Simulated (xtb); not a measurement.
## Geometry relaxation, with input and output: SF₂ (part 1 of 2)

SF₂ (sulfur difluoride), computed with GFN1-xTB (xtb 6.7.1).

The geometry comes from this level: PBE0-D4/def2-TZVP.

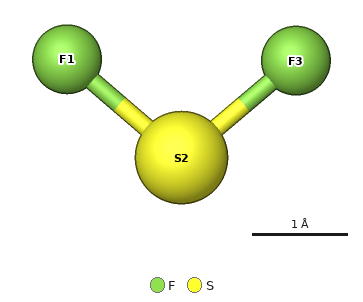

**Figure 1.** The starting structure (ball-and-stick view, seen on its broad side; atoms are numbered from 1 in the order of the input).

### Summary

- outcome: converged
- electrons treated: 20
- total energy: −13.904316 hartree
- dispersion energy: −0.000368 hartree
- basis functions: 18
- HOMO: −12.75 eV
- LUMO: −9.26 eV
- zero-point energy: 0.004213 hartree
- dipole moment: 1.68 D
- wavenumbers, lowest and highest: 283 and 798 cm⁻¹
- hardware: 1 thread of AMD EPYC (Zen 3), 176 GiB of memory available, shared host
- peak memory: 0.071 GiB

### Input file (start.xyz)
```
3

F      0.44014     1.11645     0.36540
S     -0.60199     0.12653    -0.31525
F      0.16184    -1.24297    -0.05015
```

### File .CHRG
```
0
```

### File .UHF
```
0
```

Launch command:
```bash
xtb start.xyz --ohess vtight --gfn 1 > start.out 2> xtb.err
```

### The program's output
```
* xtb version 6.7.1
   ID    Z sym.   atoms
    1    9 F      1, 3
    2   16 S      2

           -------------------------------------------------
          |                Calculation Setup                |
           -------------------------------------------------

          program call               : xtb start.xyz --ohess vtight --gfn 1
          coordinate file            : start.xyz
          omp threads                :                     1

           -------------------------------------------------
          |                 G F N 1 - x T B                 |
           -------------------------------------------------

      * Hamiltonian:
        H0-scaling (s, p, d)           1.850000    2.250000    2.000000
        zeta-weighting                 0.000000
      * Dispersion:
        s8                             2.400000
        a1                             0.630000
        a2                             5.000000
        s9                             0.000000
      * Repulsion:
        kExp                           1.500000
        rExp                           1.000000
      * Coulomb:
        alpha                          2.000000
        third order                    atomic
        anisotropic                    false
      * Halogen bond correction:
        rad-scale                      1.300000
        damping                        0.440000

          ...................................................
          :                      SETUP                      :
          :.................................................:
          :  # basis functions                  18          :
          :  # atomic orbitals                  17          :
          :  # shells                            7          :
          :  # electrons                        20          :
          :  # halogen bonds                     0          :
          :  max. iterations                   250          :
          :  Hamiltonian                  GFN1-xTB          :
          :  restarted?                      false          :
          :  GBSA solvation                  false          :
          :  PC potential                    false          :
          :  electronic temp.          300.0000000     K    :
          :  accuracy                    1.0000000          :
          :  -> integral cutoff          0.2500000E+02      :
          :  -> integral neglect         0.1000000E-07      :
          :  -> SCF convergence          0.1000000E-05 Eh   :
          :  -> wf. convergence          0.2000000E-04 e    :
          :  Broyden damping             0.4000000          :
          :  net charge                          0          :
          :  unpaired electrons                  0          :
          ...................................................

 iter      E             dE          RMSdq      gap      omega  full diag
   1    -13.9113039 -0.139113E+02  0.338E+00    3.50       0.0  T
   2    -13.9113077 -0.382427E-05  0.205E+00    3.50       1.0  T
   3    -13.9112818  0.258649E-04  0.987E-02    3.50       1.0  T
   4    -13.9113110 -0.291209E-04  0.452E-03    3.51      12.8  T
   5    -13.9113110 -0.306845E-08  0.249E-03    3.51      23.2  T
   6    -13.9113110 -0.471092E-09  0.295E-06    3.51   19538.1  T
   7    -13.9113110 -0.408562E-13  0.329E-07    3.51  100000.0  T

   *** convergence criteria satisfied after 7 iterations ***

         #    Occupation            Energy/Eh            Energy/eV
      -------------------------------------------------------------
         1        2.0000           -0.9976603             -27.1477
       ...           ...                  ...                  ...
         4        2.0000           -0.6437672             -17.5178
         5        2.0000           -0.6323670             -17.2076
         6        2.0000           -0.6273314             -17.0706
         7        2.0000           -0.5908669             -16.0783
         8        2.0000           -0.5819551             -15.8358
         9        2.0000           -0.5794410             -15.7674
        10        2.0000           -0.4613187             -12.5531 (HOMO)
        11                         -0.3323997              -9.0451 (LUMO)
        12                         -0.3000436              -8.1646
        13                         -0.1166560              -3.1744
        14                         -0.1094001              -2.9769
        15                         -0.0799740              -2.1762
       ...                                ...                  ...
        17                          0.2840290               7.7288
      -------------------------------------------------------------
                  HL-Gap            0.1289190 Eh            3.5081 eV
             Fermi-level           -0.3968592 Eh          -10.7991 eV

 SCC (total)                   0 d,  0 h,  0 min,  0.003 sec
 SCC setup                      ...        0 min,  0.000 sec (  2.220%)
 Dispersion                     ...        0 min,  0.000 sec (  0.917%)
 classical contributions        ...        0 min,  0.000 sec (  0.437%)
 integral evaluation            ...        0 min,  0.001 sec ( 26.478%)
 iterations                     ...        0 min,  0.001 sec ( 37.093%)
 molecular gradient             ...        0 min,  0.001 sec ( 28.461%)
 printout                       ...        0 min,  0.000 sec (  3.699%)

         :::::::::::::::::::::::::::::::::::::::::::::::::::::
         ::                     SUMMARY                     ::
         :::::::::::::::::::::::::::::::::::::::::::::::::::::
         :: total energy             -13.903419493827 Eh    ::
         :: gradient norm              0.031151223348 Eh/a0 ::
         :: HOMO-LUMO gap              3.508065048764 eV    ::
         ::.................................................::
         :: SCC energy               -13.911310971303 Eh    ::
         :: -> electrostatic           0.015320026734 Eh    ::
         :: repulsion energy           0.008260324138 Eh    ::
         :: dispersion energy         -0.000368846662 Eh    ::
         :: halogen bond corr.         0.000000000000 Eh    ::
         :: add. restraining           0.000000000000 Eh    ::
         :: total charge               0.000000000000 e     ::
         :::::::::::::::::::::::::::::::::::::::::::::::::::::

      -----------------------------------------------------------
     |                   =====================                   |
     |                        A N C O P T                        |
     |                   =====================                   |
     |               Approximate Normal Coordinate               |
     |                Rational Function Optimizer                |
      -----------------------------------------------------------
      -----------------------------------------------------------
     |                   =====================                   |
     |                        A N C O P T                        |
     |                   =====================                   |
     |               Approximate Normal Coordinate               |
     |                Rational Function Optimizer                |
      -----------------------------------------------------------

          ...................................................
          :                      SETUP                      :
          :.................................................:
          :   optimization level         verytight          :
          :   max. optcycles                   200          :
          :   ANC micro-cycles                  20          :
          :   degrees of freedom                 3          :
          :.................................................:
          :   RF solver                   davidson          :
          :   write xtbopt.log                true          :
          :   linear?                        false          :
          :   energy convergence         0.1000000E-06 Eh   :
          :   grad. convergence          0.2000000E-03 Eh/α :
          :   maxmium RF displ.          1.0000000          :
          :   Hlow (freq-cutoff)         0.1000000E-01      :
          :   Hmax (freq-cutoff)         5.0000000          :
          :   S6 in model hess.         20.0000000          :
          ...................................................

generating ANC from exact Hessian ...
Using Lindh-Hessian (1995)
 Shifting diagonal of input Hessian by    0.0000000000000000
 Lowest  eigenvalues of input Hessian
    0.000000    0.000000    0.000000    0.000000    0.000000    0.000000
    0.195905    1.577513    1.746909
 Highest eigenvalues
    0.000000    0.000000    0.000000    0.195905    1.577513    1.746909

........................................................................
.............................. CYCLE    1 ..............................
........................................................................

 iter      E             dE          RMSdq      gap      omega  full diag
   1    -13.9113110 -0.139113E+02  0.137E-07    3.51       0.0  T
   2    -13.9113110  0.124345E-13  0.538E-08    3.51  100000.0  T
   3    -13.9113110  0.000000E+00  0.551E-08    3.51  100000.0  T
     SCC iter.                  ...        0 min,  0.001 sec
     gradient                   ...        0 min,  0.001 sec
 * total energy  :   -13.9034195 Eh     change       -0.5329071E-14 Eh
   gradient norm :     0.0311512 Eh/α   predicted     0.0000000E+00 (-100.00%)
   displ. norm   :     0.0316037 α      lambda       -0.7213767E-03
   maximum displ.:     0.0248759 α      in ANC's #1, #2, #3, ...

........................................................................
.............................. CYCLE    2 ..............................
........................................................................

 iter      E             dE          RMSdq      gap      omega  full diag
   1    -13.9110747 -0.139111E+02  0.733E-02    3.50       0.0  T
   2    -13.9110891 -0.143904E-04  0.699E-02    3.50       1.0  T
   3    -13.9111007 -0.116339E-04  0.326E-02    3.50       1.8  T
   4    -13.9111009 -0.190856E-06  0.162E-04    3.50     356.7  T
   5    -13.9111009 -0.157884E-09  0.185E-05    3.50    3114.4  T
     SCC iter.                  ...        0 min,  0.000 sec
     gradient                   ...        0 min,  0.001 sec
 * total energy  :   -13.9039918 Eh     change       -0.5722849E-03 Eh
   gradient norm :     0.0182623 Eh/α   predicted    -0.3610498E-03 ( -36.91%)
   displ. norm   :     0.0463916 α      lambda       -0.6126687E-03
   maximum displ.:     0.0371209 α      in ANC's #1, #2, #3, ...

........................................................................
.............................. CYCLE    3 ..............................
........................................................................

 iter      E             dE          RMSdq      gap      omega  full diag
   1    -13.9103730 -0.139104E+02  0.102E-01    3.49       0.0  T
   2    -13.9103992 -0.262211E-04  0.102E-01    3.48       1.0  T
   3    -13.9104240 -0.247793E-04  0.477E-02    3.48       1.2  T
   4    -13.9104246 -0.544768E-06  0.352E-04    3.48     163.9  T
   5    -13.9104246 -0.713266E-09  0.293E-05    3.48    1969.4  T
   6    -13.9104246 -0.824230E-12  0.126E-06    3.48   45786.8  T
     SCC iter.                  ...        0 min,  0.000 sec
     gradient                   ...        0 min,  0.001 sec
 * total energy  :   -13.9043144 Eh     change       -0.3226067E-03 Eh
   gradient norm :     0.0010553 Eh/α   predicted    -0.3069933E-03 (  -4.84%)
   displ. norm   :     0.0056123 α      lambda       -0.2881303E-05
   maximum displ.:     0.0048974 α      in ANC's #1, #2, #3, ...

........................................................................
.............................. CYCLE    4 ..............................
........................................................................

 iter      E             dE          RMSdq      gap      omega  full diag
   1    -13.9103311 -0.139103E+02  0.995E-03    3.48       0.0  T
   2    -13.9103313 -0.239682E-06  0.100E-02    3.48       5.8  T
   3    -13.9103315 -0.231566E-06  0.480E-03    3.48      12.0  T
   4    -13.9103315 -0.551685E-08  0.230E-06    3.48   25129.4  T
   5    -13.9103315 -0.124345E-13  0.252E-06    3.48   22888.1  T
     SCC iter.                  ...        0 min,  0.001 sec
     gradient                   ...        0 min,  0.002 sec
 * total energy  :   -13.9043157 Eh     change       -0.1285005E-05 Eh
   gradient norm :     0.0006065 Eh/α   predicted    -0.1440294E-05 (  12.08%)
   displ. norm   :     0.0012018 α      lambda       -0.3824897E-06
   maximum displ.:     0.0009202 α      in ANC's #2, #1, #3, ...

........................................................................
.............................. CYCLE    5 ..............................
........................................................................

 iter      E             dE          RMSdq      gap      omega  full diag
   1    -13.9103611 -0.139104E+02  0.324E-03    3.49       0.0  T
   2    -13.9103611 -0.272976E-07  0.329E-03    3.49      17.6  T
   3    -13.9103612 -0.261906E-07  0.154E-03    3.49      37.5  T
   4    -13.9103612 -0.686159E-09  0.206E-06    3.49   27995.9  T
   5    -13.9103612  0.000000E+00  0.865E-07    3.49   66707.6  T
     SCC iter.                  ...        0 min,  0.001 sec
     gradient                   ...        0 min,  0.002 sec
 * total energy  :   -13.9043160 Eh     change       -0.3039242E-06 Eh
   gradient norm :     0.0000845 Eh/α   predicted    -0.1902372E-06 ( -37.41%)
   displ. norm   :     0.0003340 α      lambda       -0.1606817E-07
   maximum displ.:     0.0003176 α      in ANC's #1, #2, #3, ...

........................................................................
.............................. CYCLE    6 ..............................
........................................................................

 iter      E             dE          RMSdq      gap      omega  full diag
   1    -13.9103635 -0.139104E+02  0.336E-04    3.49       0.0  T
   2    -13.9103635 -0.361799E-09  0.343E-04    3.49     168.3  T
   3    -13.9103635 -0.346779E-09  0.139E-04    3.49     414.7  T
   4    -13.9103635 -0.918732E-11  0.306E-07    3.49  100000.0  T
     SCC iter.                  ...        0 min,  0.000 sec
     gradient                   ...        0 min,  0.002 sec
 * total energy  :   -13.9043160 Eh     change       -0.1455157E-07 Eh
   gradient norm :     0.0000277 Eh/α   predicted    -0.6844734E-08 ( -52.96%)
   displ. norm   :     0.0003296 α      lambda       -0.5454661E-08
   maximum displ.:     0.0003271 α      in ANC's #1, #2, #3, ...

   *** GEOMETRY OPTIMIZATION CONVERGED AFTER 6 ITERATIONS ***
```

Run time: the xtb run behind this (3 atoms in its input) took 0.12 s of wall time on one thread of AMD EPYC 7R43 (Zen 3). The machine was shared with other jobs, which can slow a run.
